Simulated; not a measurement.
# Frequency calculation of SiH₂OF

System: SiH₂OF, multiplicity 2, SMILES O[SiH]F.
Method: PBE/def2-SVP, UKS.

The geometry was optimised with PBE/def2-SVP. Figures and captions count atoms from 1; the log counts them from 0 in places.

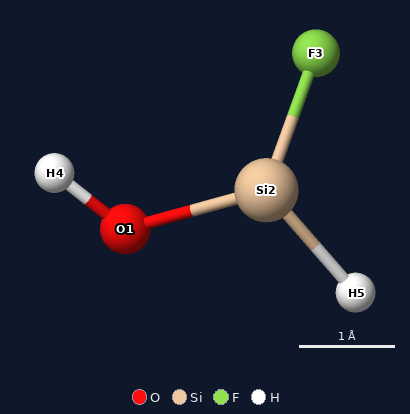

**Figure 1.** The input geometry (ball-and-stick view, seen at a tilt; atoms are numbered from 1 in the order of the input). Bond lengths as drawn: F–Si 1.65 Å, H–O 0.97 Å, H–Si 1.51 Å and O–Si 1.68 Å.

### Key numbers

```tsv
quantity	value
outcome	converged
total energy	−465.247893 hartree
basis functions	56
largest force	0.000 eV/Å
⟨S²⟩	0.751
zero-point energy	0.023580 hartree
dipole moment	1.52 D
wavenumbers, lowest and highest	239 and 3759 cm⁻¹
hardware	1 thread of Arm Neoverse V2, 112 GiB of memory available, shared host
wall time	27 s
peak memory	0.099 GiB
```

### Input
```yaml
basis:
  gaussian:
    orbitals: def2-SVP
crystal:
  periodic: [false, false, false]
  atoms:
    - {symbol: O, position_ang: [-0.619201, -0.916363, -0.289859]}
    - {symbol: Si, position_ang: [0.286092, 0.248074, 0.504424]}
    - {symbol: F, position_ang: [0.204160, 1.687041, -0.292969]}
    - {symbol: H, position_ang: [-1.580147, -0.764061, -0.333948]}
    - {symbol: H, position_ang: [1.709096, -0.254791, 0.412452]}
magnetization:
  spin_polarized: true
  initial_magnetization: 1
hamiltonian:
  xc: pbe
phonons:
  temperatures:
    t_min: 298.15
    t_max: 298.15
    t_step: 1
```

Command:
```bash
dft run molecule.yaml --threads 1 --pin off --max-ram 3480MiB --events-out events.jsonl --progress --plain --runs-dir runs
```

### What the program printed
```
Functional definition: PBE
  name "PBE"
  parameter kappa = 0.804
  parameter beta = 0.06672455060314922
  exchange = pbe_x(kappa = kappa, mu = beta*pi^2/3)
  correlation = pbe_c(beta = beta)
603 factors; their error is unknown
mean field evaluation 1: about -12653.9783 eV, gradient 4.2e1 eV
mean field evaluation 2: about -12611.9740 eV, gradient 1.0e2 eV
mean field evaluation 4: about -12659.7095 eV, gradient 1.1e1 eV
mean field evaluation 8: about -12660.0401 eV, gradient 6.5e-2 eV
mean field -12660.04008144 eV, -465.2478917096 hartree, gradient 6.4e-5 eV, S^2 0.751362; 0 other end points of the search recorded, 0 dependent functions left out
the calculation of the forces begins
reference -12660.04010926 eV, -465.2478927320 hartree; 17, 16 occupied and 39, 40 virtual orbitals, 603 factors
these checks for a lower state are left out or cut short: stability, starts, cluster_reference, orbital_swaps, neighbouring_geometries, increment
603 factors; their error is unknown
mean field evaluation 16: about -12660.0835 eV, gradient 1.2e-1 eV
mean field -12660.03990022 eV, -465.2478850499 hartree, gradient 3.0e-6 eV, S^2 0.751363; 0 other end points of the search recorded, 0 dependent functions left out
[... from here on the field's lines of each further geometry are left out, up to the last ...]
the calculation of the forces begins
reference -12660.04010432 eV, -465.2478925504 hartree; 17, 16 occupied and 39, 40 virtual orbitals, 603 factors
these checks for a lower state are left out or cut short: stability, starts, cluster_reference, orbital_swaps, neighbouring_geometries, increment
603 factors; their error is unknown
mean field evaluation 192: about -12660.0401 eV, gradient 5.3e-6 eV
mean field -12660.04007670 eV, -465.2478915355 hartree, gradient 2.9e-6 eV, S^2 0.751364; 0 other end points of the search recorded, 0 dependent functions left out
the calculation of the forces begins
reference -12660.04010452 eV, -465.2478925577 hartree; 17, 16 occupied and 39, 40 virtual orbitals, 603 factors
Total energy: -12660.04010926 eV, -465.2478927320 hartree
Atom 0 at    -0.619201    -0.916363    -0.289859 Å, force     0.000197     0.000027    -0.000130 eV/Å
Atom 1 at     0.286092     0.248074     0.504424 Å, force    -0.000064     0.000041     0.000246 eV/Å
Atom 2 at     0.204160     1.687041    -0.292969 Å, force    -0.000078     0.000029    -0.000124 eV/Å
Atom 3 at    -1.580147    -0.764061    -0.333948 Å, force    -0.000084     0.000032     0.000051 eV/Å
Atom 4 at     1.709096    -0.254791     0.412452 Å, force     0.000029    -0.000129    -0.000043 eV/Å
Dipole moment:    -0.263941    -0.115810     0.131435 e Å
Vibrations: 239.38 324.81 665.79 733.82 790.87 843.66 899.39 2094.27 3758.58 cm⁻¹, zero-point energy 0.641654 eV
```

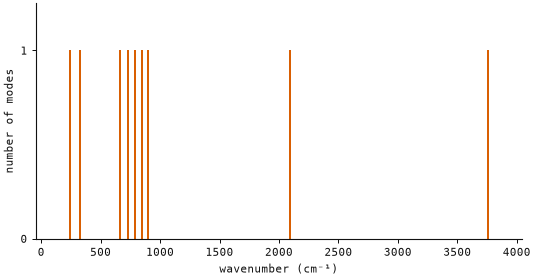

**Figure 2.** Harmonic vibrational wavenumbers from the force constants; neighbouring modes closer than 16 cm⁻¹ are counted in one stick. 9 modes from 239 to 3759 cm⁻¹, none imaginary.

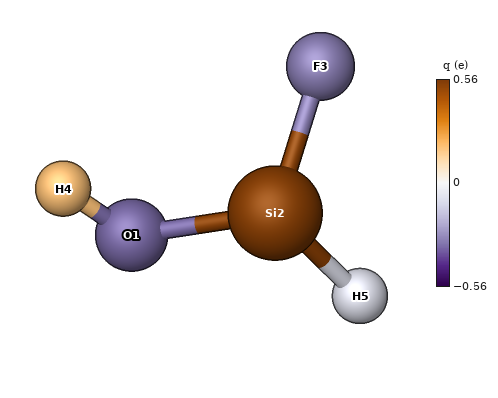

**Figure 3.** Mulliken charges, as the colour of each atom (ball-and-stick view, seen at a tilt; atoms are numbered from 1 in the order of the input; Mulliken charges depend strongly on the basis). By element: O −0.34, Si +0.53, F −0.31 and H −0.07 to +0.20 e.
